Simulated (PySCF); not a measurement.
C2H3ClSi: frequency calculation

C2H3ClSi, computed with HF/cc-pVDZ, RHF (PySCF 2.14.0).

The geometry was optimised with HF/cc-pVDZ saddle symmetrised. Figures and captions count atoms from 1; the log counts them from 0 in places.

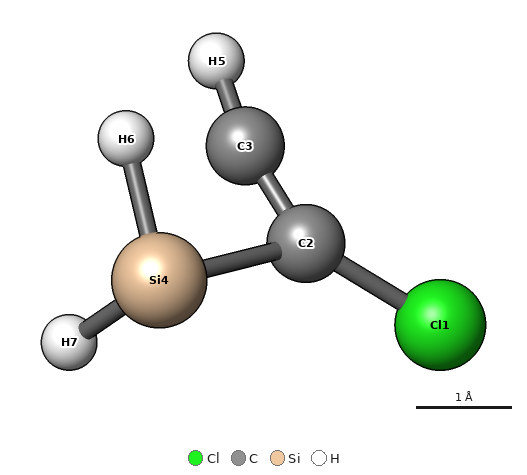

Figure 1. The structure (ball-and-stick view, seen at a tilt; atoms are numbered from 1 in the order of the input). Bond lengths as drawn: C–C 1.25 Å, C–Cl 1.70 Å, C–H 1.07 Å, C–Si 1.99 Å and H–Si 1.52 to 1.54 Å.

Input file (job.py):
```python
# ClC1=C[SiH2]1
from pyscf import gto, scf, symm
from pyscf.hessian import thermo

mol = gto.M(
    atom='input.xyz',
    max_memory=1860,
    spin=0,
    basis='cc-pvdz',
    charge=0,
    verbose=3,
)

hf = scf.RHF(mol)
hf = hf.density_fit(auxbasis='aug-cc-pvtz-jkfit')
hf.kernel()

e_final = hf.e_tot
print('Final energy', e_final)
hess = hf.Hessian().kernel()
modes = thermo.harmonic_analysis(mol, hess)
thermo.dump_normal_mode(mol, modes)
symm.geom.TOLERANCE = 1e-3  # for the symmetry number
th = thermo.thermo(hf, modes['freq_au'], 298.15, 101325)
thermo.dump_thermo(mol, th)
```

File input.xyz:
```
7
C2H3ClSi
Cl    -0.665356    -1.546994    -0.016774
C      0.260737    -0.139826     0.199149
C      1.369615     0.247743     0.624598
Si    -0.009108     1.760140    -0.331111
H      2.363542     0.249106     1.017498
H      1.149323     2.059410     0.645863
H      0.716590     1.774119    -1.663026
```

Run on 1 thread of Intel Xeon @ 2.50GHz (Skylake/Cascade Lake), 189 GiB of memory available, shared host.

Launch command:
```bash
OMP_NUM_THREADS=1 python job.py
```

The program's output:
```
converged SCF energy = -825.7468791719
Final energy -825.7468791719002
Mode                                 0                   1                   2
Irrep
Freq [cm^-1]                     -898.5882            238.7774            352.3536
Reduced mass [au]                   1.1082              6.4445              3.6150
Force const [Dyne/A]               -0.5272              0.2165              0.2644
Char temp [K]                       0.0000            343.5475            506.9584
Normal mode                   x     y     z       x     y     z       x     y     z
       0  Cl                 0.01 -0.00  0.00    0.01 -0.08  0.03   -0.02  0.02  0.03
       1   C                -0.03  0.03 -0.03   -0.08  0.02 -0.07    0.12 -0.05 -0.19
       2   C                -0.00  0.06  0.02   -0.08 -0.01 -0.05    0.02 -0.02  0.05
       3  Si                -0.01  0.00  0.00    0.05  0.10  0.00   -0.03  0.00  0.00
       4   H                -0.01 -0.21  0.06   -0.09 -0.07 -0.02   -0.09  0.07  0.32
       5   H                 0.43 -0.80 -0.02   -0.07 -0.00  0.15   -0.07 -0.07  0.10
       6   H                -0.03 -0.12 -0.03    0.17  0.19  0.08    0.13  0.24  0.09
Mode                                 3                   4                   5
Irrep
Freq [cm^-1]                      364.7316            488.7412            595.0462
Reduced mass [au]                   4.2591              4.9860              1.4403
Force const [Dyne/A]                0.3338              0.7017              0.3005
Char temp [K]                     524.7676            703.1898            856.1390
Normal mode                   x     y     z       x     y     z       x     y     z
       0  Cl                 0.01 -0.02 -0.00   -0.06 -0.05 -0.02    0.01  0.03  0.00
       1   C                 0.03 -0.04  0.04    0.09 -0.11  0.07   -0.01 -0.03  0.08
       2   C                 0.04 -0.15  0.07    0.03  0.15 -0.02    0.05 -0.06 -0.03
       3  Si                -0.04  0.11 -0.03    0.01  0.04  0.00   -0.05  0.01 -0.04
       4   H                 0.03  0.01  0.08    0.04  0.32 -0.04    0.11 -0.10 -0.18
       5   H                 0.22  0.03 -0.28    0.08 -0.05 -0.04   -0.20 -0.25  0.32
       6   H                -0.14 -0.16 -0.10    0.14 -0.05  0.06    0.57  0.09  0.30
Mode                                 6                   7                   8
Irrep
Freq [cm^-1]                      728.3102            766.4634            851.4102
Reduced mass [au]                   1.6410              1.4329              2.3732
Force const [Dyne/A]                0.5129              0.4960              1.0136
Char temp [K]                    1047.8762           1102.7701           1224.9897
Normal mode                   x     y     z       x     y     z       x     y     z
       0  Cl                 0.03  0.04  0.01    0.00  0.01  0.01    0.03  0.05  0.01
       1   C                -0.04 -0.08 -0.03    0.03 -0.03 -0.09   -0.01 -0.17  0.04
       2   C                -0.08 -0.03 -0.08   -0.07  0.02  0.11   -0.09 -0.00 -0.00
       3  Si                 0.00 -0.00  0.03   -0.00  0.01  0.01    0.01  0.00 -0.01
       4   H                -0.19  0.35  0.16    0.25 -0.10 -0.70   -0.05 -0.05 -0.13
       5   H                 0.15  0.01 -0.19   -0.02  0.07 -0.00    0.05 -0.13 -0.04
       6   H                 0.27 -0.49  0.17    0.07 -0.30  0.04   -0.22  0.51 -0.15
Mode                                 9                  10                  11
Irrep
Freq [cm^-1]                      958.0835           1015.5840           1990.4671
Reduced mass [au]                   1.2193              1.0616              5.9097
Force const [Dyne/A]                0.6594              0.6451             13.7951
Char temp [K]                    1378.4689           1461.1993           2863.8390
Normal mode                   x     y     z       x     y     z       x     y     z
       0  Cl                -0.00 -0.01 -0.00   -0.00 -0.01 -0.00   -0.01 -0.01 -0.00
       1   C                -0.04  0.08 -0.01    0.01  0.02  0.01    0.18  0.10  0.07
       2   C                 0.01 -0.06  0.04   -0.02  0.03  0.00   -0.15 -0.05 -0.05
       3  Si                 0.01 -0.03  0.00   -0.02 -0.02  0.01    0.00 -0.00  0.00
       4   H                 0.10  0.71 -0.24   -0.01 -0.38  0.01   -0.23 -0.02 -0.10
       5   H                 0.17 -0.16 -0.18    0.38  0.29 -0.53   -0.06 -0.16 -0.02
       6   H                 0.10  0.37  0.04    0.39  0.30  0.22   -0.01 -0.00 -0.03
Mode                                12                  13                  14
Irrep
Freq [cm^-1]                     2082.9174           2141.0586           3548.7256
Reduced mass [au]                   1.0401              1.0440              1.1292
Force const [Dyne/A]                2.6587              2.8196              8.3782
Char temp [K]                    2996.8543           3080.5067           5105.8261
Normal mode                   x     y     z       x     y     z       x     y     z
       0  Cl                 0.00  0.00 -0.00    0.00 -0.00  0.00    0.00  0.00 -0.00
       1   C                -0.01 -0.00 -0.01   -0.01 -0.00 -0.00   -0.02 -0.01 -0.01
       2   C                 0.02  0.01  0.01    0.01  0.00  0.00    0.09  0.01  0.04
       3  Si                 0.02  0.01  0.02   -0.01  0.00  0.03   -0.00  0.00  0.00
       4   H                 0.04 -0.06  0.03    0.01 -0.01  0.01   -0.87 -0.02 -0.34
       5   H                -0.67 -0.32 -0.63   -0.06 -0.00 -0.02   -0.01  0.01 -0.01
       6   H                 0.00 -0.01  0.08    0.46  0.00 -0.86    0.00  0.00  0.00
temperature 298.1500 [K]
pressure 101325.00 [Pa]
Rotational constants [GHz] 11.17203 2.57193 2.13258
Symmetry number 1
Zero-point energy (ZPE) 0.03673 [Eh]   96434.982 [J/mol]
                           tot       elec      trans        rot        vib
Entropy [J/mol/K]       299.506      0.000    164.946    109.054     25.507
Cv [J/mol/K]             67.122      0.000     12.472     12.472     42.179
Cp [J/mol/K]             75.437      0.000     20.786     12.472     42.179
Internal energy [J/mol]                      3718.434   3718.434 101518.563
Internal energy [Eh]   -825.70538  -825.74688
Enthalpy [J/mol]                             6197.391   3718.434 101518.563
Enthalpy [Eh]          -825.70444
Gibbs free energy [J/mol]                  -42981.350 -28795.872  93913.755
Gibbs free energy [Eh] -825.73845
```

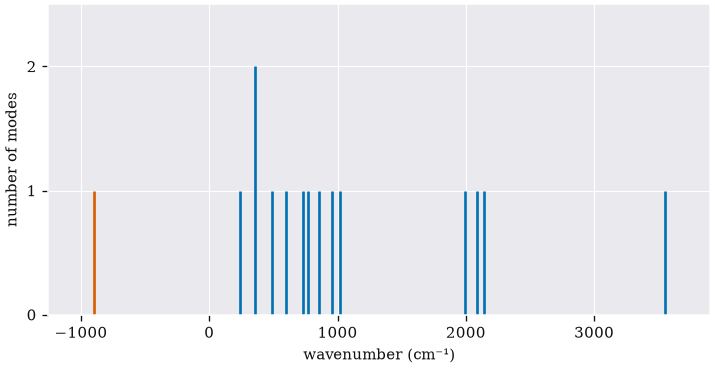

Figure 2. Harmonic vibrational wavenumbers from the force constants; neighbouring modes closer than 20 cm⁻¹ are counted in one stick, and imaginary ones are drawn at negative wavenumbers. 15 modes from 899i to 3549 cm⁻¹, 1 imaginary beyond 8i (899i cm⁻¹): a first-order saddle point, if the geometry is stationary.

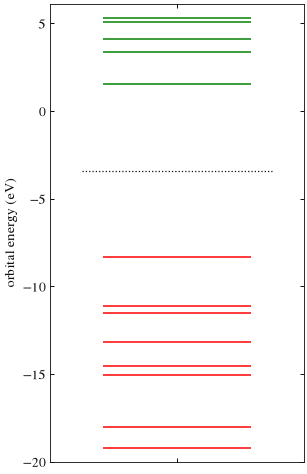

Figure 3. Orbital energies near the frontier; the dotted line parts filled from empty levels, and levels within 0.02 eV of each other stand side by side. Highest filled −8.35 eV, lowest empty 1.55 eV, 9.90 eV apart.

Summary:

- outcome: converged
- total energy: −825.746879 hartree
- basis functions: 79
- HOMO: −8.35 eV
- LUMO: 1.55 eV
- zero-point energy: 0.036730 hartree
- dipole moment: 2.16 D
- wavenumbers, lowest and highest: 899i and 3549 cm⁻¹
- wall time: 53 s
- peak memory: 0.62 GiB
